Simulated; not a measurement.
**CH₇GaMgSi (SMILES [CH3][GaH][SiH2][MgH]): density, localisation and related maps**

Input file:

```
crystal:
  periodic: [false, false, false]
  atoms:
    - symbol: C
      position_ang: [2.707165, 0.887923, -0.164786]
    - symbol: Ga
      position_ang: [1.190441, 0.893184, 1.099111]
    - symbol: Mg
      position_ang: [-1.258699, -2.468398, 1.130551]
    - symbol: Si
      position_ang: [0.527580, -1.042571, 2.336540]
    - symbol: H
      position_ang: [3.251234, -0.066881, -0.182912]
    - symbol: H
      position_ang: [3.414651, 1.689406, 0.104828]
    - symbol: H
      position_ang: [2.348442, 1.111694, -1.183225]
    - symbol: H
      position_ang: [0.319670, 2.211448, 1.194775]
    - symbol: H
      position_ang: [-0.033270, -0.637446, 3.673588]
    - symbol: H
      position_ang: [1.721022, -1.914863, 2.623599]
    - symbol: H
      position_ang: [-2.434430, -3.401888, 0.320300]
basis:
  gaussian:
    orbitals: def2-TZVPD
hamiltonian:
  xc: {name: PBE0}
output: {forces: true, orbitals: {seedname: orbitals}}
```

Run with:

```sh
dft run input.yaml --threads 2 --pin off --max-ram 4350MiB --events-out events.jsonl --progress --plain --runs-dir runs
```

Geometry: PBE0-D3(BJ)/def2-SVP.

Computed with isolated molecule in a Gaussian basis; Kohn-Sham density functional theory, functional PBE0.

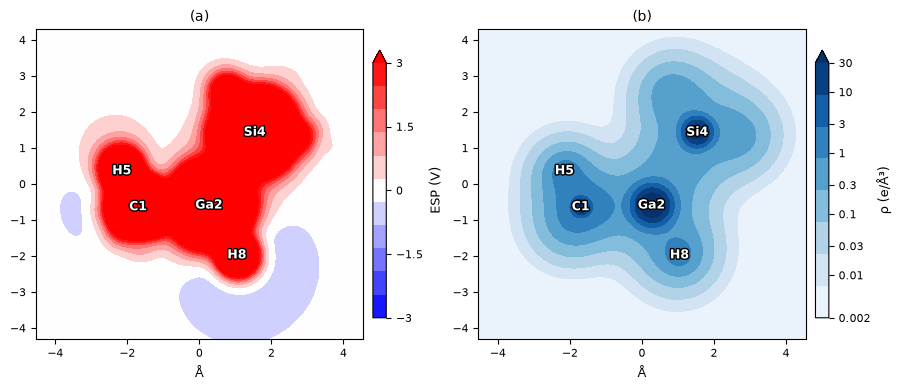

Figure 1. (a) electrostatic potential; (b) total electron density on the plane of atoms C1, Ga2 and H8.

**Interpret the plot.**

The section cuts through C, Ga, Si and H sites.
C–Ga (1.97 Å): ρ at the midpoint is about 0.77 e/Å³.
Ga–Si (2.39 Å): ρ at the midpoint is about 0.53 e/Å³.
C–H (1.10 Å): ρ is about 1.9 e/Å³ halfway.
Ga–H (1.58 Å): ρ at the midpoint is about 0.95 e/Å³.
In this plane, outside the dense part of the molecule, the potential is most negative (−0.5 V) near H8.

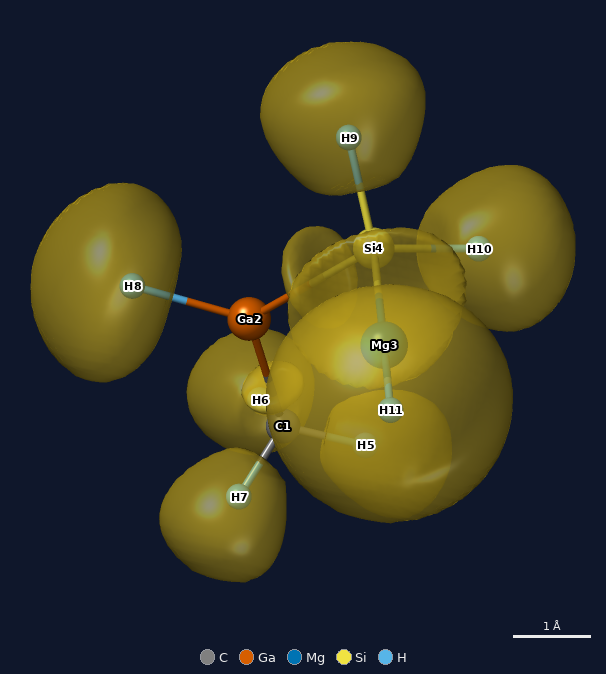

Figure 2. Isosurface of the electron localisation function at 0.85 (yellow), seen at an oblique angle. Only the valence region is drawn (cores and ρ < 0.01 e/Å³ removed).

**What do the ELF domains correspond to?**

The ELF exceeds this value in one region between bonded Ga–Si atoms (shared pairs), seven regions around hydrogen nuclei, one lobe of the valence shell of C pointing towards Ga (polar bonds) and one lobe of the valence shell of Si pointing towards Mg (polar bonds). Profiles from the grid: C–Ga (1.97 Å): the ELF peaks at about 0.90 in the valence shell of C, 0.7 Å from its nucleus, and is about 0.55 at the midpoint. Ga–Si (2.39 Å): the ELF peaks at about 0.95 between the atoms; a shared electron pair.

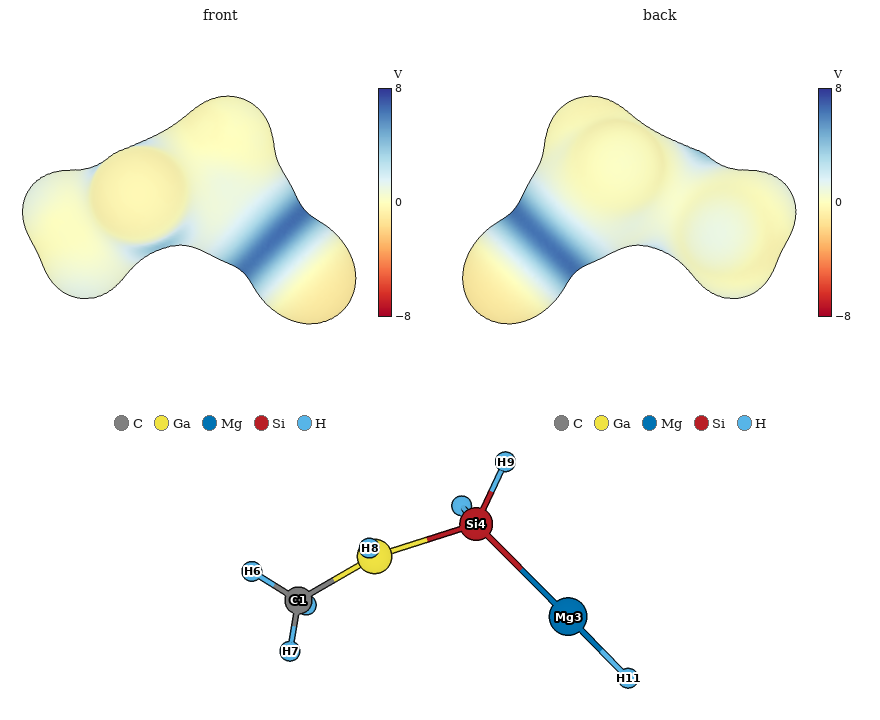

Figure 3. The electrostatic potential painted on the density surface at 0.004 e/bohr³, seen from the front and from behind; red is negative and blue positive. The bare structure is drawn below in the same view.

**Describe the electrostatic potential map.**

The most negative region (about −1.0 V) lies over H11, the most positive (about +6.5 V) over Mg3.

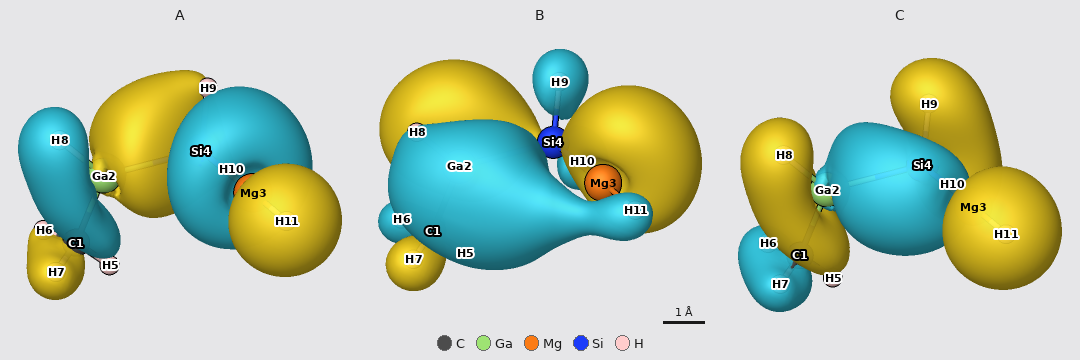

Figure 4. Three frontier orbitals at ±0.05 Å⁻³ᐟ² (yellow and cyan are the two phases), in no order.

**Which picture is the HOMO−1, the HOMO and the LUMO?**

C is the HOMO−1 (−7.51 eV). It lies mainly on Si4 (about 35 %), Ga2 (about 15 %), H11 (about 15 %), Mg3 (about 10 %), C1 (about 5 %) and H9 (about 5 %). A is the HOMO (−6.42 eV). Its weight (Hirshfeld) is mainly on Si4 (about 40 %), Mg3 (about 20 %), Ga2 (about 15 %) and H11 (about 10 %). B is the LUMO (−1.71 eV). Its weight (Hirshfeld) is mainly on Ga2 (about 50 %), Mg3 (about 25 %) and Si4 (about 15 %).

**What is the HOMO–LUMO gap?**

4.71 eV between the orbital energies.

Time and hardware: the run behind this (11 atoms in its input) took 11 s on 2 threads of Arm Neoverse V1. The host was shared, and the program was a development build.
